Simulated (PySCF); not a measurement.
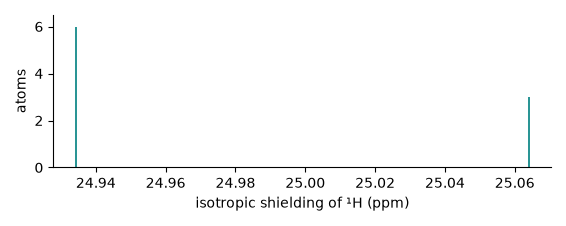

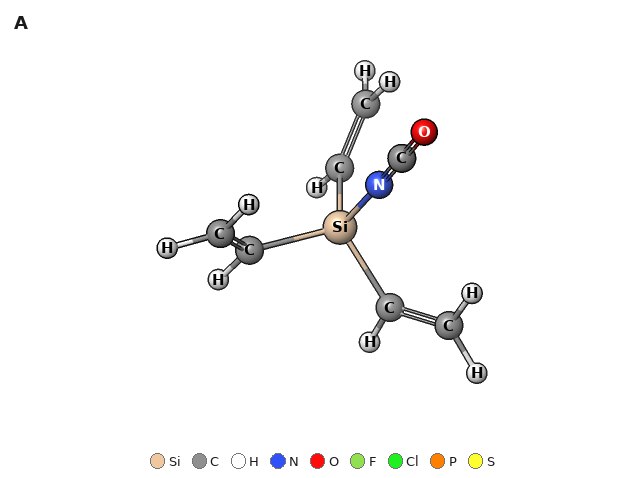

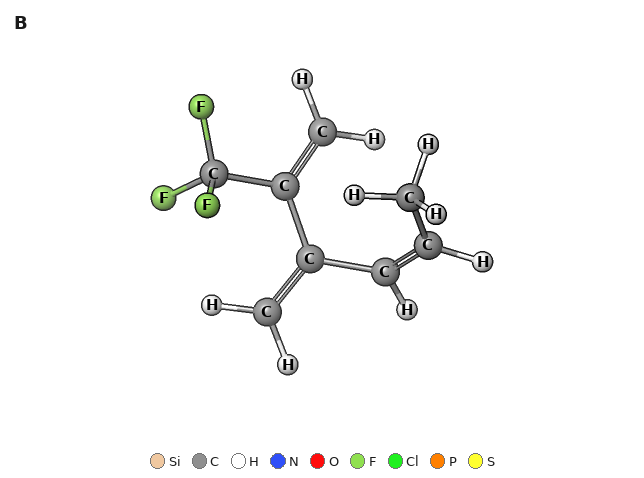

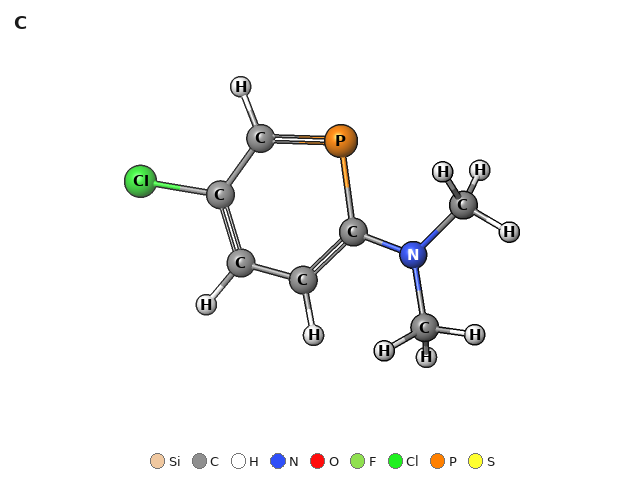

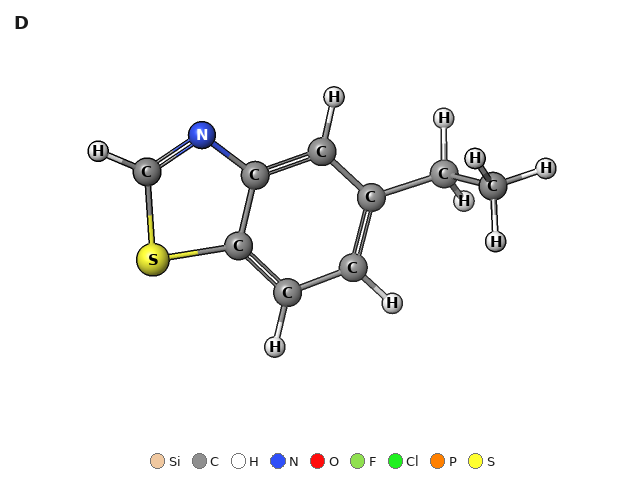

The sticks are computed shieldings of one of the molecules, for one fixed geometry (PBE0-D3(BJ)/def2-SVP) with near-equal lines merged to their mean. Low shielding means a high chemical shift. Method: GIAO PBE0/pcSseg-1 NMR shielding, non-relativistic, gas phase (PySCF 2.14.0).

### Match the spectrum to a structure.

A, `C=C[Si](C=C)(C=C)N=C=O`. Its 9 H atoms give lines at 24.93 (6 atoms), 25.06 (3 atoms) ppm.

Cost: 4 timed runs behind this (PBE0/pcSseg-1 NMR shielding; inputs of 19 to 20 atoms) took 15 to 44 s of wall time each, on 1 to 2 threads of AMD EPYC 9R45 or Intel Xeon 6975P-C. The hosts were shared, so the times are rough.
